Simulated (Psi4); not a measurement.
# CH5Si (SMILES C[SiH2]): a chain of runs

We compute a structure relaxation (U-r2SCAN/STO-3G), then vibrational wavenumbers of CH5Si. 

The results are computed with Psi4 1.11.

### 1 Starting point

The species is CH5Si (7 atoms), typed as a doublet with charge 0. As SMILES, `C[SiH2]`. The shape was changed from the relaxed one by the stated rule. The run starts from this shape.

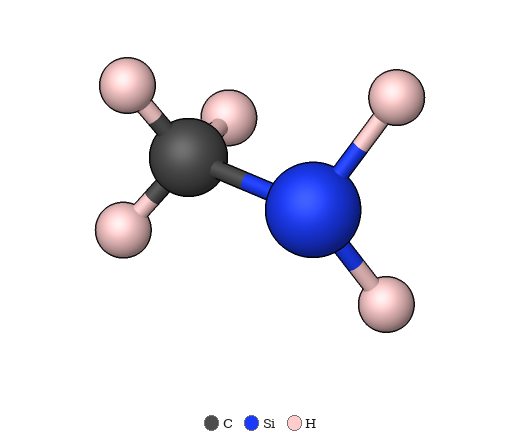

The structure, seen from a chosen angle (carbon dark grey, silicon blue, hydrogen pink).

### 2 A geometry optimisation at U-r2SCAN/STO-3G (density fitting) (run 1)

The input, ch5si.sdf:

```

     RDKit          3D

  7  6  0  0  0  0  0  0  0  0999 V2000
   -0.1215   -0.7473    0.1418 C   0  0  0  0  0  0  0  0  0  0  0  0
    0.2340    1.0060    0.3055 Si  0  0  0  0  0  3  0  0  0  0  0  0
   -0.2428   -1.0611   -0.9785 H   0  0  0  0  0  0  0  0  0  0  0  0
    0.6569   -1.4332    0.4715 H   0  0  0  0  0  0  0  0  0  0  0  0
   -0.9875   -1.1141    0.6179 H   0  0  0  0  0  0  0  0  0  0  0  0
   -0.9421    1.8266   -0.2145 H   0  0  0  0  0  0  0  0  0  0  0  0
    1.3945    1.3649   -0.3566 H   0  0  0  0  0  0  0  0  0  0  0  0
  2  1  1  0
  3  1  1  0
  4  1  1  0
  5  1  1  0
  6  2  1  0
  7  2  1  0
M  RAD  1   2   2
M  END
$$$$
```

The input, run_ase.py:

```python
import numpy as np
from ase.calculators.psi4 import Psi4
from ase.io import read
from ase.optimize import BFGS

mol = read('ch5si.sdf')
calc = Psi4(atoms=mol, method='r2scan', basis='STO-3G', memory='1600MB', num_threads=1, charge=0, multiplicity=2, label='calc', reference='uks')
mol.calc = calc

opt = BFGS(mol)
done = opt.run(fmax=0.02, steps=60)
print('converged:', done)
for s, p in zip(mol.symbols, mol.positions):
    print(f'{s:2s} {p[0]:12.6f} {p[1]:12.6f} {p[2]:12.6f}')
```

The run is started by

```console
$ python run_ase.py
```

calc.dat:

```text
gradient() will perform analytic gradient computation.

   => Loading Basis Set <=

    Name: STO-3G
    Role: ORBITAL
    Keyword: BASIS

         ---------------------------------------------------------
                                   SCF
                              UKS Reference
                        1 Threads,   1525 MiB Core
         ---------------------------------------------------------

  ==> Geometry <==

    Molecular point group: c1
    Full point group: C1

    Geometry (in Angstrom), charge = 0, multiplicity = 2:

[... 143 lines left out ...]
                           Total Energy        Delta E     RMS |[F,P]|
[... 3 lines left out ...]
   @DF-UKS iter   2:  -326.65862231484363   -6.43074e-03   4.84831e-03 DIIS/ADIIS
[... 2 lines left out ...]
   @DF-UKS iter   5:  -326.66539763263103   -1.58784e-05   4.36615e-05 DIIS
[... 2 lines left out ...]
   @DF-UKS iter   8:  -326.66539911689944   -1.36026e-09   4.27270e-07 DIIS
[... 2 lines left out ...]
   @DF-UKS iter  11:  -326.66539911702654   -5.68434e-14   2.67260e-09 DIIS
[... 10 lines left out ...]
   @S^2 Expected:                7.500000000E-01
[... 2 lines left out ...]
   @S   Observed:                5.000000000E-01
[... 41 lines left out ...]
    Nuclear Repulsion Energy =             55.8226510063738672
[... 2 lines left out ...]
    DFT Exchange-Correlation Energy =     -28.2586611964587568
[... 2 lines left out ...]
    Total Energy =                       -326.6653991170265385
[... 25 lines left out ...]
 Dipole Z            :          1.8111397           -1.5602145            0.2509252
[... 66 lines left out ...]
   => Composite Functional: R2SCAN <=

    r2SCAN Meta-GGA XC Functional  (0.1021/acs.jpclett.0c02405)

    Deriv               =              1
    GGA                 =           TRUE
    Meta                =           TRUE

    Exchange Hybrid     =          FALSE
    MP2 Hybrid          =          FALSE

   => Exchange Functionals <=

    1.0000   XC_MGGA_X_R2SCAN

   => Correlation Functionals <=

    1.0000   XC_MGGA_C_R2SCAN

   => LibXC Density Thresholds  <==

    XC_MGGA_C_R2SCAN:  1.00E-15
    XC_MGGA_X_R2SCAN:  1.00E-11

   => Molecular Quadrature <=

    Radial Scheme          =       TREUTLER
    Pruning Scheme         =           NONE
    Nuclear Scheme         =       TREUTLER

    Blocking Scheme        =         OCTREE
    BS radius alpha        =              1
    Pruning alpha          =              1
    Radial Points          =             75
    Spherical Points       =            302
    Total Points           =         150320
    Total Blocks           =           1177
    Max Points             =            256
    Max Functions          =             19
    Weights Tolerance      =       1.00E-15

  -Total Gradient:
     Atom            X                  Y                   Z
    ------   -----------------  -----------------  -----------------
       1        0.000045379668    -0.000180965265    -0.000041307934
       2        0.000089812814    -0.000078500470    -0.000001598508
       3       -0.000018632318     0.000052602839     0.000001872814
       4        0.000004185070    -0.000011513544     0.000059448499
       5       -0.000146465906    -0.000210353461     0.000095141906
       6       -0.000039811996     0.000166802849     0.000000532206
       7        0.000050912112     0.000117119071     0.000031150249

	total time  =          1 seconds =       0.02 minutes
```

Standard output:

```text
Step     Time          Energy          fmax
BFGS:    0 18:30:23    -8888.603423        4.777986
BFGS:    1 18:30:38    -8888.966578        1.349951
BFGS:    2 18:30:54    -8888.995523        0.484774
BFGS:    3 18:31:06    -8889.005684        0.307637
BFGS:    4 18:31:18    -8889.012813        0.173918
BFGS:    5 18:31:31    -8889.015009        0.159516
BFGS:    6 18:31:43    -8889.017180        0.092506
BFGS:    7 18:31:55    -8889.017636        0.052193
BFGS:    8 18:32:08    -8889.017810        0.039876
BFGS:    9 18:32:20    -8889.017942        0.037958
BFGS:   10 18:32:32    -8889.018065        0.029137
BFGS:   11 18:32:43    -8889.018131        0.028877
BFGS:   12 18:32:55    -8889.018176        0.024566
BFGS:   13 18:33:11    -8889.018222        0.023974
BFGS:   14 18:33:23    -8889.018259        0.021304
BFGS:   15 18:33:37    -8889.018276        0.014059
converged: True
C     -0.127799    -0.798712     0.105331
Si     0.208010     1.036556     0.354794
H     -0.252897    -1.033340    -0.960326
H      0.696100    -1.416080     0.481314
H     -1.041160    -1.119792     0.619639
H     -0.894275     1.788563    -0.224679
H      1.404393     1.389588    -0.393518
```

Run time: 3.6 min. Hardware: 1 thread of AMD EPYC 7R43 (Zen 3), shared host; peak memory 0.66 GiB.

The path in brief:

```tsv
step	energy from the first frame kept (eV)	largest force (eV/Å)
0	0.0000	4.7780
1	-0.3632	1.3499
2	-0.3921	0.4848
3	-0.4023	0.3076
4	-0.4094	0.1739
5	-0.4116	0.1595
6	-0.4138	0.0925
7	-0.4142	0.0522
8	-0.4144	0.0399
9	-0.4145	0.0380
10	-0.4146	0.0291
11	-0.4147	0.0289
12	-0.4148	0.0246
13	-0.4148	0.0240
14	-0.4148	0.0213
15	-0.4149	0.0141
```

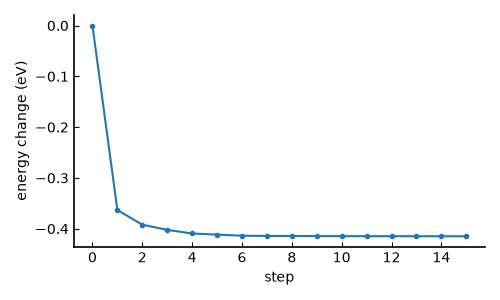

Energy along the run.

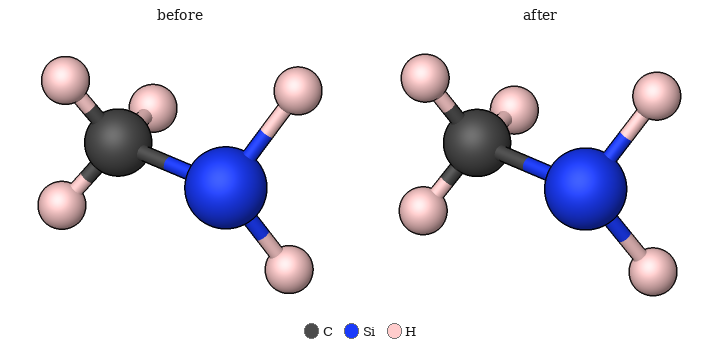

Before and after, at one scale.

After the run. Bond lengths: C1–Si2 1.882 Å, C1–H3 1.098 Å, C1–H4 1.096 Å, C1–H5 1.096 Å, Si2–H6 1.455 Å, Si2–H7 1.455 Å. Angles: C1–Si2–H6 108.4°, C1–Si2–H7 108.4°, Si2–C1–H3 110.9°, Si2–C1–H4 111.7°, Si2–C1–H5 111.8°, H6–Si2–H7 107.0°, H3–C1–H4 107.3°, H3–C1–H5 107.3°, H4–C1–H5 107.5°.

### 3 The harmonic vibrations at U-r2SCAN/STO-3G (density fitting) (run 2)

The input, ch5si.sdf:

```

     RDKit          3D

  7  6  0  0  0  0  0  0  0  0999 V2000
   -0.1107   -0.8046    0.0848 C   0  0  0  0  0  0  0  0  0  0  0  0
    0.2251    1.0307    0.3343 Si  0  0  0  0  0  3  0  0  0  0  0  0
   -0.2358   -1.0392   -0.9809 H   0  0  0  0  0  0  0  0  0  0  0  0
    0.7132   -1.4219    0.4608 H   0  0  0  0  0  0  0  0  0  0  0  0
   -1.0241   -1.1257    0.5991 H   0  0  0  0  0  0  0  0  0  0  0  0
   -0.8772    1.7827   -0.2452 H   0  0  0  0  0  0  0  0  0  0  0  0
    1.4215    1.3837   -0.4140 H   0  0  0  0  0  0  0  0  0  0  0  0
  2  1  1  0
  3  1  1  0
  4  1  1  0
  5  1  1  0
  6  2  1  0
  7  2  1  0
M  RAD  1   2   2
M  END
$$$$
```

The input, ch5si_ase.py:

```python
import numpy as np
from ase.calculators.psi4 import Psi4
from ase.io import read
from ase.vibrations import Vibrations

atoms = read('ch5si.sdf')
calc = Psi4(atoms=atoms, method='r2scan', basis='STO-3G', memory='1600MB', num_threads=1, charge=0, multiplicity=2, label='psi4-calc', reference='uks')
atoms.calc = calc

vib = Vibrations(atoms, delta=0.02)
vib.run()
vib.summary()
```

The run is started by

```console
$ python ch5si_ase.py
```

psi4-calc.dat (excerpt; [...] marks lines left out):

```text
[...]
   @DF-UKS iter   2:  -326.65880126298975   -6.42840e-03   4.77508e-03 DIIS/ADIIS
[...]
   @DF-UKS iter  11:  -326.66534308790312   -6.82121e-13   4.78121e-09 DIIS
[...]
   @S^2 Expected:                7.500000000E-01
[...]
  -Total Gradient:
     Atom            X                  Y                   Z
    ------   -----------------  -----------------  -----------------
       1       -0.000103970729    -0.000332541572     0.000226599001
       2        0.004427109296     0.001252674799    -0.003476655011
       3       -0.000004989591     0.000152036555    -0.000025920618
       4       -0.000013840399     0.000003304710     0.000051665955
       5       -0.000175255762    -0.000277276027     0.000121787386
       6       -0.000424730327     0.000117400983     0.000319069522
       7       -0.003750800254    -0.001076771521     0.002930443230
[...]
```

The script printed:

```text
---------------------
  #    meV     cm^-1
---------------------
  0    3.0i     24.3i
  1    0.4i      3.3i
  2    0.1       0.6
  3    0.4       3.1
  4    1.6      13.2
  5    2.3      18.2
  6   21.1     170.6
  7   81.6     658.3
  8   88.1     710.6
  9   98.8     797.1
 10  126.4    1019.1
 11  128.9    1040.0
 12  138.5    1116.8
 13  187.9    1515.1
 14  212.6    1714.6
 15  213.1    1718.7
 16  321.6    2594.2
 17  328.6    2650.7
 18  410.2    3308.1
 19  431.0    3476.5
 20  433.3    3494.7
---------------------
Zero-point energy: 1.613 eV
```

It took 10 min on 1 thread of AMD EPYC 7R43 (Zen 3), shared host; peak memory 1.1 GiB.

### 4 Results

```
                                                  quantity          value
           run 1, U-r2SCAN/STO-3G: total energy at the end  -326.66540 Eh
                     run 1, U-r2SCAN/STO-3G: dipole moment         0.64 D
run 1, U-r2SCAN/STO-3G: HOMO energy (highest over α and β)       -2.46 eV
 run 1, U-r2SCAN/STO-3G: LUMO energy (lowest over α and β)        0.78 eV
                              run 1, U-r2SCAN/STO-3G: ⟨S²⟩          0.751
```

In words: The optimisation (run 1, U-r2SCAN/STO-3G) took 15 steps and changed the energy by -0.415 eV.
